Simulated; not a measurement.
# Si2IrPd2: what a guessed cell relaxes into, part 2 of 3

Aim: relax a trial structure of Si2IrPd2 and see where it ends.

DFT PBE, scalar-relativistic, plane waves, PAW. The steps go on from the part before.

**3. Coarse relaxation**

input.yaml reads:

```yaml
crystal:
  lattice:
    - [3.52851002, 0.0, 0.0]
    - [-1.76425501, 3.05577931, 0.0]
    - [0.0, 0.0, 6.10408807]
  atoms:
    - { symbol: Si, position: [0.33333333, 0.66666667, 0.27829999] }
    - { symbol: Si, position: [0.66666667, 0.33333333, 0.72170001] }
    - { symbol: Pd, position: [0.33333333, 0.66666667, 0.64200002] }
    - { symbol: Pd, position: [0.66666667, 0.33333333, 0.35799998] }
    - { symbol: Ir, position: [0.0, 0.0, 0.0] }
basis:
  ecutwfc: 420
kpoints:
  mp_grid: { grid: [6, 6, 4] }
hamiltonian:
  xc: pbe
scf:
  occupations: { method: gaussian, width: 0.1 }
  lower_state_search: "off"
output:
  forces: true
  stress: true
  eigenvalues: true
relax:
  adjacent_minimum: "off"
  f_tol: 0.04
  max_steps: 70
  cell: { stress_tol: 0.4 }
```

Started as:

```
$ dft run input.yaml --threads 1 --pin off --max-ram 2560MiB --backend cpu --events-out ev --progress --plain --runs-dir out
```

The program printed:

```text
Warning: RAYON_NUM_THREADS=1 ignored (pool sized by the plan → 1); use --threads N
Engine: dft, x86_64-unknown-linux-gnu
Pseudopotentials: kind: paw
Pseudopotential: Si, paw, valence charge 4, recommended cutoff 420 eV (normal), Si.paw
Pseudopotential: Pd, paw, valence charge 18, recommended cutoff 420 eV (normal), Pd.paw
Pseudopotential: Ir, paw, valence charge 17, recommended cutoff 420 eV (normal), Ir.paw
Functional definition: PBE
  parameter kappa = 0.804
  parameter beta = 0.06672455060314922
  exchange = pbe_x(kappa = kappa, mu = beta*pi^2/3)
  correlation = pbe_c(beta = beta)
Crystal: 5 atoms, lattice volume = 65.816 Å³
Basis set: ecut = 420 eV, 1299 PW (Γ), exchange–correlation on 48×48×90 points (8 copies of the dense FFT grid, shifted against one another)
Bands: 37, of which v1, the nominal top of the filled ones, is band 31 counted from 1 (30 counted from 0)
Symmetry: 12 space group operations
Space group: P-3m1 (ITA 164), of the structure as read, at distance tolerance 4.0e-5 Å
k-points: 24 of 144
Non-local potential: Si, projectors of the file, l = 0: 2, l = 1: 2, l = 2: 2
Non-local potential: Pd, projectors of the file, l = 0: 2, l = 1: 2, l = 2: 2, l = 3: 1
Non-local potential: Ir, projectors of the file, l = 0: 3, l = 1: 2, l = 2: 2, l = 3: 1
PAW form: soft (Blöchl's): semilocal exchange-correlation on the pseudo side does not see the compensation charge
PAW one-centre angular grid: Si, 110 points (default); XC on 64 Gauss nodes
PAW one-centre angular grid: Pd, 590 points (default); XC on 64 Gauss nodes
PAW one-centre angular grid: Ir, 590 points (default); XC on 64 Gauss nodes
Initial density: superposition of atomic densities (neutral atoms: chi_scale 0, normalization atom), corrected by the library's trained network
Initial wavefunctions: pseudopotential atomic-orbital guess
Functional: x = pbe(κ = 0.804, μ = 0.2195149727645171), c = pbe(β = 0.06672455060314922)
SCF iter   1: F=—  HF=-27149.621637 eV  |F-HF|=—  |Δ(HF+E_count)|=         —  Δρ=6.25e-3  dr2=1.26e-2  ethr=1.77e-3  ⟨swp⟩=5.7  Hψ=3589  notcnv=0
preconditioner: auto → Kerker (q_TF=auto, 2.694 Å⁻¹)  [metal: Δε(μ)=0.032 eV  Ē_g=9.182 eV  σ=0.100 eV  W_gap=0.18  n_scr=22 (ndim 8)  ℏωp=27.8 eV  f_vac=0.000  D(μ)=3.68/eV (n_scr^D=36)]
SCF iter   2: F=—  HF=-27149.621545 eV  |F-HF|=—  |Δ(HF+E_count)|=   9.26e-5  Δρ=3.38e-3  dr2=3.80e-3  ethr=2.07e-5  ⟨swp⟩=1.2  Hψ=1085  notcnv=0
SCF iter   3: F=—  HF=-27149.621350 eV  |F-HF|=—  |Δ(HF+E_count)|=   1.95e-4  Δρ=4.32e-4  dr2=1.04e-4  ethr=6.23e-6  ⟨swp⟩=2.5  Hψ=1213  notcnv=0
SCF iter   4: F=—  HF=-27149.621334 eV  |F-HF|=—  |Δ(HF+E_count)|=   1.53e-5  Δρ=1.56e-4  dr2=1.69e-5  ethr=1.71e-7  ⟨swp⟩=2.5  Hψ=1466  notcnv=0
SCF iter   5: F=—  HF=-27149.621368 eV  |F-HF|=—  |Δ(HF+E_count)|=   3.36e-5  Δρ=4.78e-5  dr2=2.03e-6  ethr=2.77e-8  ⟨swp⟩=1.9  Hψ=1269  notcnv=0
SCF iter   6: F=—  HF=-27149.621368 eV  |F-HF|=—  |Δ(HF+E_count)|=   1.19e-7  Δρ=1.61e-5  dr2=3.41e-7  ethr=3.33e-9  ⟨swp⟩=2.5  Hψ=1310  notcnv=0
SCF iter   7: F=-27149.621368 eV  HF=-27149.621368 eV  |F-HF|=8.87e-9  |Δ(HF+E_count)|=   3.50e-8  Δρ=3.94e-6  dr2=2.17e-8  ethr=1.64e-10  ⟨swp⟩=7.6  Hψ=3403  notcnv=0
SCF 1 converged in 7 iterations: F = -27149.621368 eV  dr2 = 2.17e-8
relax step   1: F+E_penalty+E_count = -27149.62136808 eV  Δ(F+E_penalty+E_count) = +0.000e0 eV  max|allowed force component| = 7.204e0 eV/Å  Δτ_max = 0.0000 Å  P = +61.585 GPa  Ω = 65.816 Å³  (7 SCF iters, dr2 threshold 1.00e-7 eV, accepted)
Crystal: 5 atoms, lattice volume = 72.423 Å³
Basis set: ecut = 420 eV, 1401 PW (Γ), exchange–correlation on 48×48×90 points (8 copies of the dense FFT grid, shifted against one another)
Initial density: handed on by an earlier stage of this run
Initial wavefunctions: those handed on with the density
iter 1 solved again at ethr=3.63e-4 eV; its pass at ethr=3.10e-3 eV (dr2=2.21e-1 eV) is discarded
SCF iter   1: F=—  HF=-27153.132635 eV  |F-HF|=—  |Δ(HF+E_count)|=         —  Δρ=1.62e-2  dr2=2.24e-1  ethr=3.63e-4  ⟨swp⟩=1.0  Hψ=4730  notcnv=0
preconditioner: auto → Resta (q_TF=auto, 2.651 Å⁻¹)  ε∞=11.1  [insulator: Δε(μ)=0.209 eV  Ē_g=8.344 eV  σ=0.100 eV  W_gap=0.66  n_scr=22 (ndim 8)  ℏωp=26.5 eV  f_vac=0.002  D(μ)=2.68/eV (n_scr^D=22)  ε∞_Penn≈11.1]
SCF iter   2: F=—  HF=-27153.091520 eV  |F-HF|=—  |Δ(HF+E_count)|=   4.11e-2  Δρ=8.09e-3  dr2=4.78e-2  ethr=3.63e-4  ⟨swp⟩=1.2  Hψ=926  notcnv=0
SCF iter   3: F=—  HF=-27153.080891 eV  |F-HF|=—  |Δ(HF+E_count)|=   1.06e-2  Δρ=1.68e-3  dr2=2.57e-3  ethr=7.83e-5  ⟨swp⟩=2.2  Hψ=1190  notcnv=0
SCF iter   4: F=—  HF=-27153.080517 eV  |F-HF|=—  |Δ(HF+E_count)|=   3.74e-4  Δρ=3.37e-4  dr2=8.02e-5  ethr=4.22e-6  ⟨swp⟩=2.0  Hψ=1301  notcnv=0
SCF iter   5: F=—  HF=-27153.080501 eV  |F-HF|=—  |Δ(HF+E_count)|=   1.66e-5  Δρ=9.19e-5  dr2=7.53e-6  ethr=1.32e-7  ⟨swp⟩=2.3  Hψ=1310  notcnv=0
SCF iter   6: F=—  HF=-27153.080503 eV  |F-HF|=—  |Δ(HF+E_count)|=   1.98e-6  Δρ=2.65e-5  dr2=6.64e-7  ethr=1.24e-8  ⟨swp⟩=2.0  Hψ=1280  notcnv=0
SCF iter   7: F=-27153.080503 eV  HF=-27153.080503 eV  |F-HF|=1.08e-8  |Δ(HF+E_count)|=   3.00e-7  Δρ=7.78e-6  dr2=3.93e-8  ethr=8.20e-10  ⟨swp⟩=5.5  Hψ=3475  notcnv=0
SCF 2 converged in 7 iterations: F = -27153.080503 eV  dr2 = 3.93e-8
relax step   2: F+E_penalty+E_count = -27153.08050301 eV  Δ(F+E_penalty+E_count) = -3.459e0 eV  max|allowed force component| = 3.819e0 eV/Å  Δτ_max = 0.1285 Å  P = +20.351 GPa  Ω = 72.423 Å³  energy of the carried Pulay correction = -3.282e-3 eV  (7 SCF iters, dr2 threshold 5.00e-7 eV, accepted)
Crystal: 5 atoms, lattice volume = 73.121 Å³
Basis set: ecut = 420 eV, 1435 PW (Γ), exchange–correlation on 48×48×90 points (8 copies of the dense FFT grid, shifted against one another)
iter 1 solved again at ethr=2.74e-4 eV; its pass at ethr=3.10e-3 eV (dr2=1.67e-1 eV) is discarded
SCF iter   1: F=—  HF=-27154.491165 eV  |F-HF|=—  |Δ(HF+E_count)|=         —  Δρ=1.17e-2  dr2=1.68e-1  ethr=2.74e-4  ⟨swp⟩=1.0  Hψ=4474  notcnv=0
preconditioner: auto → Resta (q_TF=auto, 2.647 Å⁻¹)  ε∞=11.8  [insulator: Δε(μ)=0.117 eV  Ē_g=8.035 eV  σ=0.100 eV  W_gap=0.52  n_scr=22 (ndim 8)  ℏωp=26.4 eV  f_vac=0.005  D(μ)=3.59/eV (n_scr^D=34)  ε∞_Penn≈11.8]
SCF iter   2: F=—  HF=-27154.475463 eV  |F-HF|=—  |Δ(HF+E_count)|=   1.57e-2  Δρ=6.72e-3  dr2=6.44e-2  ethr=2.74e-4  ⟨swp⟩=1.0  Hψ=888  notcnv=0
preconditioner: auto → Kerker (q_TF=auto, 2.647 Å⁻¹)  [metal: Δε(μ)=0.099 eV  Ē_g=8.036 eV  σ=0.100 eV  W_gap=0.45  n_scr=22 (ndim 8)  ℏωp=26.4 eV  f_vac=0.004  D(μ)=3.60/eV (n_scr^D=34)]
SCF iter   3: F=—  HF=-27154.467552 eV  |F-HF|=—  |Δ(HF+E_count)|=   7.91e-3  Δρ=1.01e-3  dr2=5.26e-4  ethr=1.06e-4  ⟨swp⟩=2.4  Hψ=1255  notcnv=0
SCF iter   4: F=—  HF=-27154.467435 eV  |F-HF|=—  |Δ(HF+E_count)|=   1.17e-4  Δρ=2.99e-4  dr2=7.85e-5  ethr=8.63e-7  ⟨swp⟩=2.0  Hψ=1582  notcnv=0
SCF iter   5: F=—  HF=-27154.467435 eV  |F-HF|=—  |Δ(HF+E_count)|=   8.98e-7  Δρ=9.37e-5  dr2=3.45e-6  ethr=1.29e-7  ⟨swp⟩=2.6  Hψ=1235  notcnv=0
SCF iter   6: F=—  HF=-27154.467435 eV  |F-HF|=—  |Δ(HF+E_count)|=   2.04e-7  Δρ=2.85e-5  dr2=5.05e-7  ethr=8.20e-10  ⟨swp⟩=6.7  Hψ=3903  notcnv=0
SCF iter   7: F=-27154.467435 eV  HF=-27154.467435 eV  |F-HF|=3.93e-9  |Δ(HF+E_count)|=   4.12e-8  Δρ=5.88e-6  dr2=3.59e-8  ethr=8.20e-10  ⟨swp⟩=4.0  Hψ=2824  notcnv=0
SCF 3 converged in 7 iterations: F = -27154.467435 eV  dr2 = 3.59e-8
relax step   3: F+E_penalty+E_count = -27154.46743521 eV  Δ(F+E_penalty+E_count) = -1.387e0 eV  max|allowed force component| = 1.463e0 eV/Å  Δτ_max = 0.1977 Å  P = +10.184 GPa  Ω = 73.121 Å³  energy of the carried Pulay correction = -3.611e-3 eV  (7 SCF iters, dr2 threshold 5.00e-7 eV, accepted)
[... from here on, the SCF cycles and remarks between the steps are left out ...]
relax step   4: F+E_penalty+E_count = -27154.80728757 eV  Δ(F+E_penalty+E_count) = -3.399e-1 eV  max|allowed force component| = 7.433e-1 eV/Å  Δτ_max = 0.0630 Å  P = -5.598 GPa  Ω = 78.052 Å³  energy of the carried Pulay correction = -5.842e-3 eV  (7 SCF iters, dr2 threshold 5.00e-7 eV, accepted)
relax step   5: F+E_penalty+E_count = -27154.96005259 eV  Δ(F+E_penalty+E_count) = -1.528e-1 eV  max|allowed force component| = 4.133e-1 eV/Å  Δτ_max = 0.0742 Å  P = -0.544 GPa  Ω = 75.151 Å³  energy of the carried Pulay correction = -4.548e-3 eV  (7 SCF iters, dr2 threshold 5.00e-7 eV, accepted)
relax step   6: F+E_penalty+E_count = -27154.98994773 eV  Δ(F+E_penalty+E_count) = -2.990e-2 eV  max|allowed force component| = 9.394e-2 eV/Å  Δτ_max = 0.0583 Å  P = +0.965 GPa  Ω = 74.309 Å³  energy of the carried Pulay correction = -4.163e-3 eV  (7 SCF iters, dr2 threshold 5.00e-7 eV, accepted)
relax step   7: F+E_penalty+E_count = -27154.99274102 eV  Δ(F+E_penalty+E_count) = -2.793e-3 eV  max|allowed force component| = 3.025e-2 eV/Å  Δτ_max = 0.0158 Å  P = -0.069 GPa  Ω = 74.743 Å³  energy of the carried Pulay correction = -4.362e-3 eV  (6 SCF iters, dr2 threshold 5.00e-7 eV, accepted)
relax step   8: F+E_penalty+E_count = -27155.03195912 eV  Δ(F+E_penalty+E_count) = -3.922e-2 eV  max|allowed force component| = 3.305e-2 eV/Å  Δτ_max = 0.0000 Å  P = +0.975 GPa  Ω = 74.743 Å³  stress off target by 1.60e0 GPa  SCF on the basis re-selected at this cell (its energy is not comparable with the rows above)  (6 SCF iters)
relax step   9: F+E_penalty+E_count = -27155.03822408 eV  Δ(F+E_penalty+E_count) = -6.265e-3 eV  max|allowed force component| = 2.276e-2 eV/Å  Δτ_max = 0.0102 Å  P = -0.178 GPa  Ω = 75.055 Å³  energy of the carried Pulay correction = -1.428e-4 eV  (6 SCF iters, dr2 threshold 5.00e-7 eV, accepted)
relax step  10: F+E_penalty+E_count = -27155.03913305 eV  Δ(F+E_penalty+E_count) = -9.090e-4 eV  max|allowed force component| = 1.497e-2 eV/Å  Δτ_max = 0.0067 Å  P = -0.048 GPa  Ω = 74.938 Å³  energy of the carried Pulay correction = -1.097e-4 eV  (6 SCF iters, dr2 threshold 4.06e-7 eV, accepted)
Basis set: ecut = 420 eV, 1457 PW (Γ), exchange–correlation on 54×54×72 points (8 copies of the dense FFT grid, shifted against one another)
iter 1 solved again at ethr=1.48e-7 eV; its pass at ethr=3.10e-3 eV (dr2=9.04e-5 eV) is discarded
SCF iter   1: F=—  HF=-27155.039112 eV  |F-HF|=—  |Δ(HF+E_count)|=         —  Δρ=1.77e-4  dr2=6.77e-7  ethr=1.48e-7  ⟨swp⟩=3.2  Hψ=5919  notcnv=0
preconditioner: auto → Kerker (q_TF=auto, 2.636 Å⁻¹)  [metal: Δε(μ)=0.008 eV  Ē_g=7.718 eV  σ=0.100 eV  W_gap=0.05  n_scr=22 (ndim 8)  ℏωp=26.1 eV  f_vac=0.009  D(μ)=3.01/eV (n_scr^D=22)]
SCF iter   2: F=—  HF=-27155.039217 eV  |F-HF|=—  |Δ(HF+E_count)|=   1.05e-4  Δρ=9.00e-5  dr2=1.74e-7  ethr=1.11e-9  ⟨swp⟩=2.0  Hψ=1311  notcnv=0
SCF iter   3: F=—  HF=-27155.039248 eV  |F-HF|=—  |Δ(HF+E_count)|=   3.11e-5  Δρ=2.35e-6  dr2=3.52e-9  ethr=2.85e-10  ⟨swp⟩=2.0  Hψ=1619  notcnv=0
iter 4 did not close the SCF: its close was put off for the readings that it lacked (scf_convergence_deferred on its scf_iter line)
SCF iter   4: F=-27155.039248 eV  HF=-27155.039248 eV  |F-HF|=1.89e-10  |Δ(HF+E_count)|=   5.60e-9  Δρ=8.67e-7  dr2=1.17e-9  ethr=5.77e-12  ⟨swp⟩=2.3  Hψ=1497  notcnv=0
iter 5 did not close the SCF: its close was put off for the readings that it lacked (scf_convergence_deferred on its scf_iter line)
SCF iter   5: F=-27155.039248 eV  HF=-27155.039248 eV  |F-HF|=4.37e-11  |Δ(HF+E_count)|=  3.89e-10  Δρ=4.22e-7  dr2=2.71e-10  ethr=1.92e-12  ⟨swp⟩=2.1  Hψ=1142  notcnv=0
SCF iter   6: F=-27155.039248 eV  HF=-27155.039248 eV  |F-HF|=0.00e0  |Δ(HF+E_count)|=  1.16e-10  Δρ=1.36e-7  dr2=2.35e-11  ethr=1.00e-12  ⟨swp⟩=2.0  Hψ=2504  notcnv=0
SCF 11 converged in 6 iterations: F = -27155.039248 eV  dr2 = 2.35e-11
relax step  11: F+E_penalty+E_count = -27155.03924783 eV  Δ(F+E_penalty+E_count) = -1.148e-4 eV  max|allowed force component| = 1.499e-2 eV/Å  Δτ_max = 0.0000 Å  P = -0.052 GPa  Ω = 74.938 Å³  stress off target by 1.77e-1 GPa  SCF on the basis re-selected at this cell (its energy is not comparable with the rows above)  (6 SCF iters)
basis re-selected at this cell: Δ(F+E_penalty+E_count) = -1.148e-4 eV, ΔP = -0.005 GPa vs the last step (what re-selecting the basis moved, of the pressure what is left beyond the Pulay correction that the steps carried, after the strain that the cell walked since its last selection, with what the two solves' SCF thresholds leave and, on support functions, any second-order correction that the steps lacked; it is no measure of the basis error at this ecutwfc). The dense FFT grid was sized anew with the basis: this SCF ran on 27×27×36 points, the steps before it on 27×27×40, so part of this shift can come from that change (see relax.cell in the input reference). This SCF's stress stands 1.77e-1 GPa from its target on what of the cell is left free (relax.cell.stress_tol is 4.00e-1 GPa) and its largest allowed force component is 1.50e-2 eV/Å (relax.f_tol is 4.00e-2 eV/Å): within both
SCF converged after 6 iterations
Free energy (F): -27155.039248 eV
Harris-Foulkes:  -27155.039248 eV  (|F-HF|=0.00e0)
Internal energy: -27155.024182 eV  (E = F + TS)
E sigma→0 (E₀):  -27155.031715 eV
Entropy (-TS):   -0.015066 eV (-3.013 meV/atom)
Fermi energy:    17.023367 eV
--- Per-component energies (eV) ---
  E_band       = -560.713610
  E_kinetic    = 1738.387594
  E_local      = -6224.872643  (includes V_loc(G=0)·N_el)
  E_nonlocal   = 555.390258
  E_hartree    = 2544.095107
  E_xc         = -719.138786
  E_vxc        = -821.629203  (∫ρ·V_xc dr)
  E_paw        = -17749.493807  (= ΣΔE_a)
  E_vpaw       = -896.180263  (= ΣTr[D̂ρ^β])
  E_aug_tail   = 0.000420  (compensation charges beyond the density's cutoff)
  E_ewald      = -7299.392325
  E_smearing   = -0.015066  (= −TS)
  E_closure    = -0.000000  (closes the sum)
  Σ components = -27155.039248   (vs F -27155.039248, Δ=0.00e0)
--- Forces (eV/Å), atoms counted from 1 ---
  atom   1  Si    -0.00000000    -0.00000000    -0.01499160
  atom   2  Si    -0.00000000     0.00000000     0.01499160
  atom   3  Pd    -0.00000000     0.00000000     0.01310399
  atom   4  Pd     0.00000000    -0.00000000    -0.01310399
  atom   5  Ir     0.00000000     0.00000000     0.00000000
  max |Σ_I F_I| component: 3.70e-17 eV/Å
--- Stress (GPa, compression-positive) ---
        0.010564      -0.000000       0.000000
       -0.000000       0.010564      -0.000000
       -0.000000       0.000000      -0.177399
  P = ⅓ Tr σ = -0.0521 GPa (-0.521 kbar)
--- Band table (eV; the first three rows and the last of 24) ---
  k-point 0: bands = ["-75.2275", "-68.3221", "-68.3083", "-34.0916", "-34.0854", "-34.0854", "-34.0368", "-34.0360", "-34.0360", "-32.2415", "-32.2415", "-31.9867", "4.7089", "8.6227", "10.7060", "10.8551", "10.8551", "11.6146", "11.6146", "11.8978", "11.8978", "14.0310", "14.0310", "14.1031", "14.2195", "14.6521", "14.6521", "14.9608", "14.9608", "15.9830", "17.9726", "19.7557", "19.7557", "21.2107", "21.2107", "22.2769", "22.3467"]
  k-point 1: bands = ["-75.2275", "-68.3221", "-68.3083", "-34.0917", "-34.0857", "-34.0857", "-34.0368", "-34.0357", "-34.0357", "-32.2415", "-32.2415", "-31.9868", "4.9297", "8.2249", "10.4543", "10.6058", "10.6058", "11.7517", "11.7517", "12.3195", "12.3195", "13.4629", "13.4629", "13.6451", "14.4267", "14.4267", "14.9451", "15.6413", "15.6413", "16.5308", "18.0445", "19.6927", "19.6927", "21.1628", "21.1628", "21.6180", "22.6140"]
  k-point 2: bands = ["-75.2275", "-68.3221", "-68.3083", "-34.0917", "-34.0859", "-34.0859", "-34.0369", "-34.0355", "-34.0355", "-32.2416", "-32.2416", "-31.9869", "5.2176", "7.7131", "10.3728", "10.4384", "10.4384", "12.0068", "12.0068", "12.4397", "12.4397", "13.3720", "13.3720", "13.5421", "14.0473", "14.0473", "14.9833", "16.1228", "16.1228", "16.7549", "19.6272", "19.6272", "19.6846", "20.3876", "21.0661", "21.0661", "22.2744"]
  k-point 23: bands = ["-75.2275", "-68.3151", "-68.3151", "-34.1006", "-34.1006", "-34.0968", "-34.0292", "-34.0271", "-34.0271", "-32.2454", "-32.2454", "-31.9857", "7.8253", "7.8253", "10.0314", "10.6303", "10.6303", "12.3560", "12.3560", "12.5594", "12.6537", "12.7401", "12.7401", "13.2541", "14.2627", "14.2627", "14.4852", "14.6465", "14.9410", "14.9410", "16.2424", "17.3556", "17.3556", "22.0173", "22.0173", "23.9543", "24.0565"]
--- Relaxed structure (9 steps of the walk, 9 accepted, 2 SCFs on fresh bases) ---
  F+E_penalty+E_count = -27155.03924783 eV   max|allowed force component| = 1.499e-2 eV/Å   (the final SCF, on the basis selected at the relaxed cell)
  cell:  # Å, volume = 74.9377 Å³
    - [4.023858479835485, -1.7532717287518904e-33, 1.0379368634211189e-32]
    - [-2.0119292399177424, 3.4847636647709637, -1.665647389193255e-32]
    - [1.7955618645025248e-32, -2.290554594716734e-32, 5.344222757047362]
  atoms:
    - { symbol: Si, position: [0.3333333333333333, 0.6666666666666666, 0.18901610126038393] }
    - { symbol: Si, position: [0.6666666666666666, 0.3333333333333333, 0.8109838987396162] }
    - { symbol: Pd, position: [0.3333333333333333, 0.6666666666666666, 0.6615139329791564] }
    - { symbol: Pd, position: [0.6666666666666666, 0.3333333333333333, 0.3384860670208436] }
    - { symbol: Ir, position: [-6.757308786893834e-34, -9.243786815012251e-35, 0.0] }
```

Run time: 59 s. Hardware: 1 thread of Intel Xeon at 2.70GHz, shared host; peak memory 0.42 GiB.

Relaxation path:

```csv
step,E - E(step 1) (eV/cell),largest force component (eV/Å),pressure (GPa),volume (Å³)
1,0.0000,7.2044,61.59,65.82
2,-3.4591,3.8194,20.35,72.42
3,-4.8461,1.4633,10.18,73.12
4,-5.1859,0.7433,-5.60,78.05
5,-5.3387,0.4133,-0.54,75.15
6,-5.3686,0.0939,0.96,74.31
7,-5.3714,0.0302,-0.07,74.74
8,-5.4106,0.0330,0.98,74.74
9,-5.4169,0.0228,-0.18,75.06
10,-5.4178,0.0150,-0.05,74.94
11,-5.4179,0.0150,-0.05,74.94
```

Step 1 is the start. Steps 8, 11 each repeat the geometry before them on a plane-wave basis chosen anew, so the energy can jump there without any move.

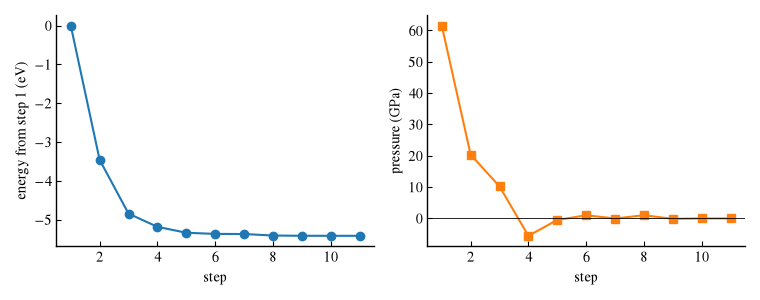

Energy and pressure along the relaxation.

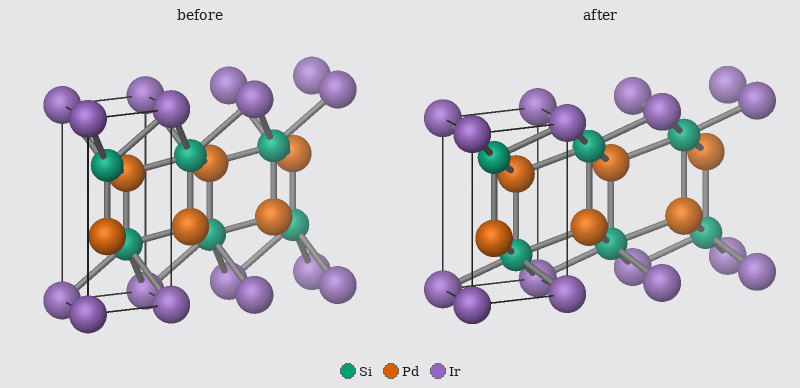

The structure before (left) and after (right) the relaxation, drawn at the same scale.

|  | before | after | change |
| --- | --- | --- | --- |
| a (Å) | 3.529 | 4.024 | +14.0 % |
| b (Å) | 3.529 | 4.024 | +14.0 % |
| c (Å) | 6.104 | 5.344 | -12.4 % |
| volume (Å³/atom) | 13.16 | 14.99 | +13.9 % |
| shortest distance (Å) | 2.094 | 2.457 | +17.3 % |
| space group (0.01 Å) | P-3m1 | P-3m1 | same |

Forces and stress were held to the start's 12 operations: a distortion of lower symmetry was not tested.

**4. Spin check on a coarse mesh**

input.yaml reads:

```yaml
crystal:
  lattice:
    - [4.0238584798, 0.0, 0.0]
    - [-2.0119292399, 3.4847636648, 0.0]
    - [0.0, 0.0, 5.344222757]
  atoms:
    - { symbol: Si, position: [0.3333333333, 0.6666666667, 0.1890161013] }
    - { symbol: Si, position: [0.6666666667, 0.3333333333, 0.8109838987] }
    - { symbol: Pd, position: [0.3333333333, 0.6666666667, 0.661513933], spin: 1.0 }
    - { symbol: Pd, position: [0.6666666667, 0.3333333333, 0.338486067], spin: 1.0 }
    - { symbol: Ir, position: [0.0, 0.0, 0.0], spin: 1.0 }
basis:
  ecutwfc: 420
kpoints:
  mp_grid: { grid: [6, 6, 4] }
hamiltonian:
  xc: pbe
scf:
  occupations: { method: gaussian, width: 0.1 }
  lower_state_search: "off"
output:
  forces: true
  stress: true
  eigenvalues: true
  populations: true
magnetization:
  spin_polarized: true
```

Started as:

```
$ dft run input.yaml --threads 1 --pin off --max-ram 2560MiB --backend cpu --events-out ev --progress --plain --runs-dir out
```

The program printed (excerpt; [...] marks lines left out):

```text
[...]
SCF converged after 15 iterations
Magnetization: -0.0000 μB (30.5000 up, 30.5000 down)
Absolute magnetization: 0.0000 μB (∫|ρ↑−ρ↓|, with the PAW one-centre terms)
Spin contamination: 0.0000 ħ² per cell (⟨S²⟩ above its minimum at these occupations)
[...]
        0.000000       0.010559      -0.000000
        0.000000      -0.000000      -0.177416
  P = ⅓ Tr σ = -0.0521 GPa (-0.521 kbar)
--- Band table (eV; the first three rows and the last of 48) ---
[...]
--- Löwdin populations: 5 sites ---
  site symbol       q [e]    m [muB]
     0     Si      4.5131    -0.0000
     1     Si      4.5131    -0.0000
     2     Pd     17.2452     0.0000
     3     Pd     17.2452     0.0000
     4     Ir     16.8781    -0.0000
  spilling = 0.009922 (of n_electrons = 61.000000)
```

Run time: 20 s. Hardware: 1 thread of Intel Xeon at 2.70GHz, shared host; peak memory 0.45 GiB.

By site:

```csv
atom,Löwdin electrons
Si1,4.51
Si2,4.51
Pd3,17.25
Pd4,17.25
Ir5,16.88
```

The Löwdin counts miss 0.61 of the 61 electrons, which the atomic orbitals do not span, so they are no charges.

The same cell is solved with trial moments on Ir and Pd. The largest site moment that stays is 0.00 μB and the cell's total 0.00 μB. The workflow keeps spin only above 0.25 μB on a site, so the next run goes without spin.

(Part 2 of 3 ends here.)
